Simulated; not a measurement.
## PtHSe2: geometry relaxation (part 1 of 3)

System: PtHSe2 (slab, 4 atoms in the cell).
Method: DFT PBE+D3(BJ), scalar-relativistic, plane waves, PAW, PAW set soft_1.

The run did not end well. The input holds or restrains some coordinates. Forces given for the steps count only the free coordinates. Figures and captions count atoms from 1; the log counts them from 0 in places.

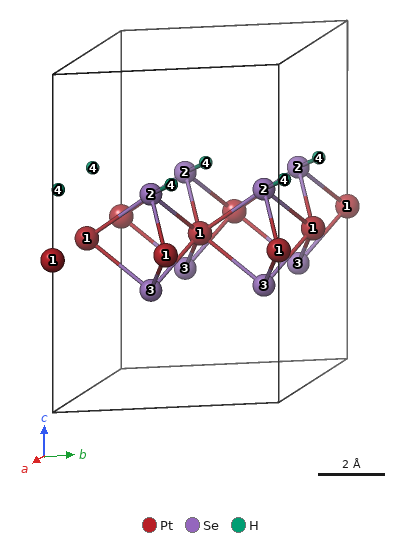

Fig. 1: The input geometry (ball-and-stick view of the 2 × 2 repeat of the cell, with the vacuum cut short, seen slightly off an axis; atoms are numbered from 1 in the order of the input). An atom can appear more than once, as a periodic image.

Input:
```yaml
crystal:
  lattice:
    - [3.5659183671, 0.0, 0.0]
    - [-1.7829591835, 3.0881758937, 0.0]
    - [0.0, 0.0, 18.5146310503]
  atoms:
    - { symbol: Pt, position: [0.0, 0.0, 0.2974574816] }
    - { symbol: Se, position: [0.3333333333, 0.6666666667, 0.3788696103] }
    - { symbol: Se, position: [0.3333333333, 0.6666666667, 0.216045353] }
    - { symbol: H, position: [0.8333333333, 1.0, 0.4108925003], spin: 1.0 }
basis:
  ecutwfc: 420
kpoints:
  mp_grid: { grid: [9, 9, 1] }
hamiltonian:
  xc: pbe
  pseudopotentials: { kind: paw, paw: { folder: soft_1 } }
  dispersion: d3bj
scf:
  occupations: { method: gaussian, width: 0.1 }
output:
  forces: true
  eigenvalues: true
  populations: true
magnetization:
  spin_polarized: true
relax:
  adjacent_minimum: "off"
  f_tol: 0.025
  max_steps: 30
  constraints: [{ sites: [0, 2] }, { sites: [3], fix: xy }]
efield:
  axis: 3
  dipole_correction: true
  ramp_width: 0.04
```

Hardware: 1 thread of Arm Neoverse V2, 24 GiB of memory available, shared host.

Run as:
```bash
dft run input.yaml --threads 1 --pin off --max-ram 3072MiB --backend cpu --events-out ev --progress --plain --runs-dir out
```

Log:
```
Engine: dft, aarch64-unknown-linux-gnu
Pseudopotentials: kind: paw
Pseudopotential: Pt, paw, valence charge 18, recommended cutoff 420 eV (normal), [file]
Pseudopotential: Se, paw, valence charge 16, recommended cutoff 420 eV (normal), [file]
Pseudopotential: H, paw, valence charge 1, recommended cutoff 420 eV (normal), [file]
Functional definition: PBE
  parameter kappa = 0.804
  parameter beta = 0.06672455060314922
  exchange = pbe_x(kappa = kappa, mu = beta*pi^2/3)
  correlation = pbe_c(beta = beta)
Crystal: 4 atoms, lattice volume = 203.887 Å³
Basis set: ecut = 420 eV, 3943 PW (Γ), exchange–correlation on 48×48×250 points (8 copies of the dense FFT grid, shifted against one another)
Bands: 32, of which v1, the nominal top of the filled ones, is band 26 counted from 1 (25 counted from 0)
Symmetry: 1 space group operations
k-points: 41 of 81 (time reversal used)
Non-local potential: Pt, projectors of the file, l = 0: 3, l = 1: 2, l = 2: 2, l = 3: 1
Non-local potential: Se, projectors of the file, l = 0: 2, l = 1: 2, l = 2: 3, l = 3: 1
Non-local potential: H, projectors of the file, l = 0: 2, l = 1: 1
PAW form: soft (Blöchl's): semilocal exchange-correlation on the pseudo side does not see the compensation charge
PAW one-centre angular grid: Pt, 590 points (default); XC on 64 Gauss nodes
PAW one-centre angular grid: Se, 590 points (default); XC on 64 Gauss nodes
PAW one-centre angular grid: H, 110 points (default); XC on 64 Gauss nodes
Initial density: superposition of atomic densities (neutral atoms: chi_scale 0, normalization atom)
Starting moments: Σ|m| = 1 μB on 1 of 4 sites
Initial wavefunctions: pseudopotential atomic-orbital guess
Functional: x = pbe(κ = 0.804, μ = 0.2195149727645171), c = pbe(β = 0.06672455060314922)
SCF iter   1: F=—  HF=-23478.058854 eV  |F-HF|=—  |Δ(HF+E_count)|=         —  Δρ=2.06e-2 (↑1.67e-2 ↓2.06e-2)  dr2=2.47e0  dr2_m=1.47e-1  M=0.363 μB ∫|m|=0.515 μB  β_m=0.30  ethr=3.10e-3  p=-0.000 e·Å  D=-2.67e-5 V/Å  ΔV_dip=0.00 eV  dr2_dipole=2.42e-2  V_vac-E_F(+/−)=4.63/4.63 eV  ⟨swp⟩=7.7  Hψ=12360  notcnv=0
efield: sawtooth ramp at fractional position 0.7935 (placed from the atoms, in the widest stretch of the axis that holds none; the zero of the levels goes with the place), width 0.0400; the density the first Hamiltonian is built on has a dipole p = -0.000 e·Å; the dipole correction subtracts the counter field D = -2.67e-5 V/Å, which shifts the + side's vacuum level by +0.00 eV against the − side's; the planar-averaged density in the ramp window peaks in size at 2.4e-5 e/Å³
preconditioner: auto → LDOS  [metal: Δε(μ)=0.032 eV  Ē_g=9.658 eV  σ=0.100 eV  W_gap=0.18  n_scr=42 (ndim 8)  ℏωp=12.5 eV  f_vac=0.645  D(μ)=1.52/eV (n_scr^D=6)]
spin=Collinear: LDOS preconditioning applied to the charge; magnetization (m = ρ↑ − ρ↓) channel mixes plain (no charge-response kernel on spin).
SCF iter   2: F=—  HF=-23478.057505 eV  |F-HF|=—  |Δ(HF+E_count)|=   1.35e-3  Δρ=1.53e-2 (↑1.14e-2 ↓1.53e-2)  dr2=1.13e0  dr2_m=1.07e-1  M=0.306 μB ∫|m|=0.429 μB  β_m=0.30  ethr=3.10e-3  p=0.011 e·Å  D=9.40e-3 V/Å  ΔV_dip=-0.17 eV  dr2_dipole=3.59e-3  V_vac-E_F(+/−)=4.56/4.73 eV  ⟨swp⟩=2.5  Hψ=4083  notcnv=0  defer=114  κ⁻¹=1.0e0(r=1)
SCF iter   3: F=—  HF=-23478.022062 eV  |F-HF|=—  |Δ(HF+E_count)|=   3.54e-2  Δρ=8.33e-3 (↑5.63e-3 ↓8.33e-3)  dr2=8.31e-2  dr2_m=7.82e-2  M=0.251 μB ∫|m|=0.355 μB  β_m=0.30  ethr=2.22e-3  p=0.028 e·Å  D=2.46e-2 V/Å  ΔV_dip=-0.46 eV  dr2_dipole=1.29e-3  V_vac-E_F(+/−)=4.40/4.86 eV  ⟨swp⟩=2.1  Hψ=3535  notcnv=0  defer=115  κ⁻¹=1.6e-2(r=2)
SCF iter   4: F=—  HF=-23478.093828 eV  |F-HF|=—  |Δ(HF+E_count)|=   7.18e-2  Δρ=6.40e-3 (↑4.50e-3 ↓6.40e-3)  dr2=2.23e-2  dr2_m=5.33e-2  M=0.201 μB ∫|m|=0.292 μB  β_m=0.30  ethr=1.63e-4  p=0.030 e·Å  D=2.69e-2 V/Å  ΔV_dip=-0.50 eV  dr2_dipole=8.35e-4  V_vac-E_F(+/−)=4.44/4.93 eV  ⟨swp⟩=2.1  Hψ=4520  notcnv=0  defer=143  κ⁻¹=5.4e-3(r=3)
SCF iter   5: F=—  HF=-23478.143059 eV  |F-HF|=—  |Δ(HF+E_count)|=   4.92e-2  Δρ=5.12e-3 (↑3.74e-3 ↓5.12e-3)  dr2=1.01e-2  dr2_m=3.58e-2  M=0.161 μB ∫|m|=0.241 μB  β_m=0.30  ethr=4.38e-5  p=0.032 e·Å  D=2.82e-2 V/Å  ΔV_dip=-0.52 eV  dr2_dipole=7.29e-4  V_vac-E_F(+/−)=4.44/4.97 eV  ⟨swp⟩=2.0  Hψ=3405  notcnv=0  defer=143  κ⁻¹=2.2e-4(r=4)
SCF iter   6: F=—  HF=-23478.174212 eV  |F-HF|=—  |Δ(HF+E_count)|=   3.12e-2  Δρ=3.98e-3 (↑3.27e-3 ↓3.98e-3)  dr2=3.02e-3  dr2_m=2.43e-2  M=0.130 μB ∫|m|=0.200 μB  β_m=0.30  ethr=1.98e-5  p=0.032 e·Å  D=2.86e-2 V/Å  ΔV_dip=-0.53 eV  dr2_dipole=3.13e-4  V_vac-E_F(+/−)=4.46/4.99 eV  ⟨swp⟩=2.0  Hψ=3640  notcnv=0  defer=143  κ⁻¹=3.3e-5(r=5)
SCF iter   7: F=—  HF=-23478.193854 eV  |F-HF|=—  |Δ(HF+E_count)|=   1.96e-2  Δρ=3.14e-3 (↑2.77e-3 ↓3.14e-3)  dr2=7.64e-4  dr2_m=1.63e-2  M=0.106 μB ∫|m|=0.166 μB  β_m=0.30  ethr=5.93e-6  p=0.032 e·Å  D=2.84e-2 V/Å  ΔV_dip=-0.53 eV  dr2_dipole=1.08e-4  V_vac-E_F(+/−)=4.47/5.00 eV  ⟨swp⟩=2.0  Hψ=3617  notcnv=0  defer=143  κ⁻¹=1.7e-5(r=6)
SCF iter   8: F=—  HF=-23478.206488 eV  |F-HF|=—  |Δ(HF+E_count)|=   1.26e-2  Δρ=2.48e-3 (↑2.34e-3 ↓2.48e-3)  dr2=1.26e-4  dr2_m=1.08e-2  M=0.087 μB ∫|m|=0.139 μB  β_m=0.49  ethr=1.50e-6  p=0.032 e·Å  D=2.82e-2 V/Å  ΔV_dip=-0.52 eV  dr2_dipole=1.36e-5  V_vac-E_F(+/−)=4.48/5.00 eV  ⟨swp⟩=2.7  Hψ=3708  notcnv=0  defer=141
Mixer restart at iter 8: flushing history
spin-set hold released at iteration 8 (site moments contracting): the magnetisation degrees of freedom join the quasi-Newton model from the next iteration; the mixer history was flushed
SCF iter   9: F=—  HF=-23478.218773 eV  |F-HF|=—  |Δ(HF+E_count)|=   1.23e-2  Δρ=1.74e-3 (↑1.59e-3 ↓1.74e-3)  dr2=1.34e-4  dr2_m=5.17e-3  M=0.064 μB ∫|m|=0.104 μB  β_m=0.64  ethr=2.47e-7  p=0.032 e·Å  D=2.82e-2 V/Å  ΔV_dip=-0.52 eV  dr2_dipole=1.50e-5  V_vac-E_F(+/−)=4.48/5.00 eV  ⟨swp⟩=3.0  Hψ=4277  notcnv=0  defer=140
density mixer auto → msr1: a metal under ldos (density of states about μ 1.11 of a free-electron gas's, 42 screened modes)
SCF iter  10: F=—  HF=-23478.230315 eV  |F-HF|=—  |Δ(HF+E_count)|=   1.15e-2  Δρ=2.24e-4 (↑2.24e-4 ↓2.06e-4)  dr2=2.27e-5  dr2_m=8.24e-5  M=0.011 μB ∫|m|=0.020 μB  β_m=0.81  ethr=2.47e-7  p=0.032 e·Å  D=2.80e-2 V/Å  ΔV_dip=-0.52 eV  dr2_dipole=1.95e-6  V_vac-E_F(+/−)=4.48/5.00 eV  ⟨swp⟩=4.0  Hψ=6177  notcnv=0  defer=138
SCF iter  11: F=—  HF=-23478.230554 eV  |F-HF|=—  |Δ(HF+E_count)|=   2.40e-4  Δρ=9.50e-5 (↑8.80e-5 ↓9.50e-5)  dr2=2.52e-5  dr2_m=1.15e-5  M=0.006 μB ∫|m|=0.009 μB  β_m=0.79  ethr=3.06e-8  p=0.032 e·Å  D=2.80e-2 V/Å  ΔV_dip=-0.52 eV  dr2_dipole=4.31e-7  V_vac-E_F(+/−)=4.48/5.00 eV  ⟨swp⟩=13.3  Hψ=14274  notcnv=0
SCF iter  12: F=—  HF=-23478.230569 eV  |F-HF|=—  |Δ(HF+E_count)|=   1.46e-5  Δρ=3.58e-5 (↑3.58e-5 ↓3.07e-5)  dr2=1.35e-6  dr2_m=1.77e-6  M=0.003 μB ∫|m|=0.003 μB  β_m=0.84  ethr=3.06e-8  p=0.031 e·Å  D=2.79e-2 V/Å  ΔV_dip=-0.52 eV  dr2_dipole=2.89e-8  V_vac-E_F(+/−)=4.48/5.00 eV  ⟨swp⟩=7.5  Hψ=12788  notcnv=0
SCF iter  13: F=—  HF=-23478.230572 eV  |F-HF|=—  |Δ(HF+E_count)|=   2.99e-6  Δρ=1.44e-5 (↑1.37e-5 ↓1.44e-5)  dr2=3.77e-7  dr2_m=3.29e-7  M=0.001 μB ∫|m|=0.001 μB  β_m=0.92  ethr=2.65e-9  p=0.031 e·Å  D=2.79e-2 V/Å  ΔV_dip=-0.52 eV  dr2_dipole=7.03e-9  V_vac-E_F(+/−)=4.48/5.00 eV  ⟨swp⟩=7.7  Hψ=10224  notcnv=0
SCF iter  14: F=—  HF=-23478.230573 eV  |F-HF|=—  |Δ(HF+E_count)|=   5.96e-7  Δρ=4.90e-6 (↑4.90e-6 ↓4.31e-6)  dr2=6.33e-8  dr2_m=2.75e-8  M=0.000 μB ∫|m|=0.000 μB  β_m=0.90  ethr=7.40e-10  p=0.031 e·Å  D=2.79e-2 V/Å  ΔV_dip=-0.52 eV  dr2_dipole=4.77e-10  V_vac-E_F(+/−)=4.48/5.00 eV  ⟨swp⟩=5.0  Hψ=8665  notcnv=0
SCF iter  15: F=-23478.230573 eV  HF=-23478.230573 eV  |F-HF|=8.37e-10  |Δ(HF+E_count)|=   5.29e-8  Δρ=1.15e-6 (↑9.32e-7 ↓1.15e-6)  dr2=3.46e-9  dr2_m=1.29e-9  M=0.000 μB ∫|m|=0.000 μB  ethr=1.24e-10  p=0.031 e·Å  D=2.79e-2 V/Å  ΔV_dip=-0.52 eV  dr2_dipole=5.63e-12  V_vac-E_F(+/−)=4.48/5.00 eV  ⟨swp⟩=4.6  Hψ=6582  notcnv=0
WARN: the starting moments were not kept: the SCF closed with an absolute magnetisation of 8.8e-5 μB, where they sum to 1 μB in size (1 site). That is at most 0.1 of that sum. Measured as dr2_m measures the in/out step, that magnetisation stands 8.6e-10 eV from none, at or under the dr2_threshold of 1.6e-5 eV: it is no larger than a step whose dr2_m would equal this threshold. The system may hold no moment; this SCF shows only that its start led to no more than that. To try another start: raise the starting moments (crystal.atoms[].spin, magnetization.per_species, magnetization.initial_magnetization, or on a non-collinear deck that types none of these the spinor_matrix: blocks that start its atoms; where the total moment is fixed, keep their sum and leave initial_magnetization as it is; typed ones take the place of any that the run laid by itself, positive ones on a crystal's lanthanoids without a Hubbard term where scf.initial_density.shell_occupations: [] is typed) or, if the notice of its spin-set hold's release reads "site moments contracting" or "site moments show no strong build", lengthen the hold (scf.mixing.spin_hold: { on: { confirm: 4 } }). Each may lead to a state that holds a moment. A second SCF, from the converged charge density, with the starting moments and any scf.initial_density.shell_occupations laid on it anew, would have followed, and was not run: the deck does not ask for one (magnetization.retry_lost_moments is false, the default). To let it run, set magnetization.retry_lost_moments: true and run the deck again, where that key's refused combinations let it; where memory then withholds it, that run's warning says so.
SCF 1 converged in 15 iterations: F = -23478.230573 eV  dr2 = 3.46e-9
  greatest PAW one-centre occupation: 1.000 electrons in one spin orbital (limit 2), on the Pt atom at site 0 (counted from 0), in its partial waves of l = 0
relax step   1: F+E_penalty+E_count = -23478.23057269 eV  Δ(F+E_penalty+E_count) = +0.000e0 eV  max|allowed force component| = 1.602e0 eV/Å  Δτ_max = 0.0000 Å  (15 SCF iters, dr2 threshold 1.56e-5 eV, accepted)
Initial density: handed on by an earlier stage of this run
Starting moments: Σ|m| = 1 μB on 1 of 4 sites; this step starts from the density that it was given
Initial wavefunctions: those handed on with the density
iter 1 solved again at ethr=5.04e-4 eV; its pass at ethr=3.10e-3 eV (dr2=2.57e-1 eV) is discarded
```
